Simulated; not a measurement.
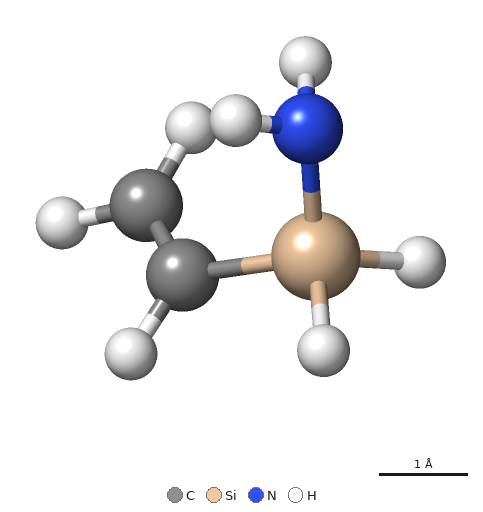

Starting structure of C2H7NSi (coarse preliminary run). The picture is a ball-and-stick view, seen from a free direction.

The start comes from a force field.

Computed with an electronic-structure code, RKS PBE-D4/def2-SVP.

Input file:
```yaml
crystal:
  periodic: [false, false, false]
  atoms:
    - {symbol: C, position_ang: [-0.870100, 1.270800, -0.734600]}
    - {symbol: C, position_ang: [0.210200, 0.997300, -0.104000]}
    - {symbol: Si, position_ang: [0.487400, -0.479600, 0.909800]}
    - {symbol: N, position_ang: [0.304600, -1.828200, -0.056200]}
    - {symbol: H, position_ang: [-0.983200, 2.223700, -1.346200]}
    - {symbol: H, position_ang: [-1.806100, 0.705100, -0.713400]}
    - {symbol: H, position_ang: [1.093900, 1.669800, -0.162500]}
    - {symbol: H, position_ang: [-0.379800, -0.527400, 2.054500]}
    - {symbol: H, position_ang: [1.935500, -0.515000, 1.393500]}
    - {symbol: H, position_ang: [0.813200, -1.769900, -0.860400]}
    - {symbol: H, position_ang: [-0.740200, -1.803600, -0.360000]}
basis:
  gaussian: {orbitals: def2-SVP}
hamiltonian: {xc: pbe, dispersion: d4}
relax: {f_tol: 0.03, max_steps: 200}
```

Question: What does the optimiser find from here?

Answer: After 13 accepted moves (15 points after the start) the energy has fallen by 0.894 eV. Largest force component: 4.8 eV/Å at the start, 0.029 eV/Å at the end. The line search rejected the trial steps at points 10, 13 of the run, counted from 0. The forces were under the threshold at step 12 (counted from 0), but the run went on from there. The atom that moves furthest after the best rigid fit is H7 (1.15 Å). By element the largest moves are H 1.15 Å, C 0.35 Å, N 0.30 Å, Si 0.13 Å. Among the contacts that change: Si3–N4 1.669 → 1.746 Å, C2–Si3 1.813 → 1.886 Å, Si3–H8 1.437 → 1.507 Å, N4–H10 0.953 → 1.023 Å. Among the angles between lasting bonds that change: Si3–N4–H11 104.4° → 119.0°, Si3–N4–H10 112.4° → 119.3°, C2–C1–H6 127.0° → 120.7°. Among other motions, groups turn about C2–Si3 by about 60°. The run took about 80 core-seconds on a shared host.

Final geometry:

```xyz
11

C    -0.6686    1.3196   -0.9606
C     0.0935    1.2185    0.1474
Si    0.6035   -0.4495    0.8647
N     0.0108   -1.8333   -0.0196
H    -0.9700    2.2889   -1.3952
H    -1.0209    0.4129   -1.4876
H     0.4256    2.1514    0.6459
H     0.0838   -0.5537    2.2759
H     2.1086   -0.5310    0.8905
H     0.3883   -2.0315   -0.9498
H    -0.9892   -2.0492    0.0090
```

After the run, drawn alike:

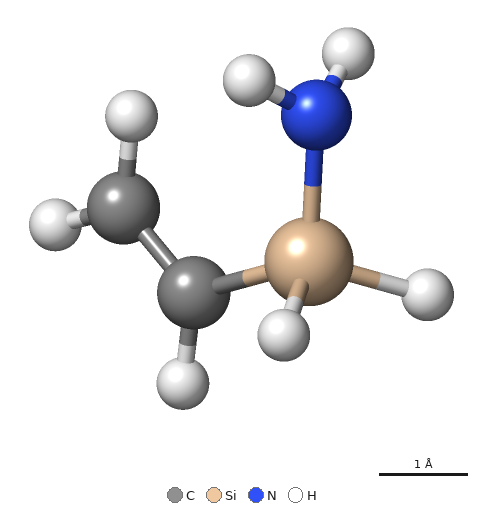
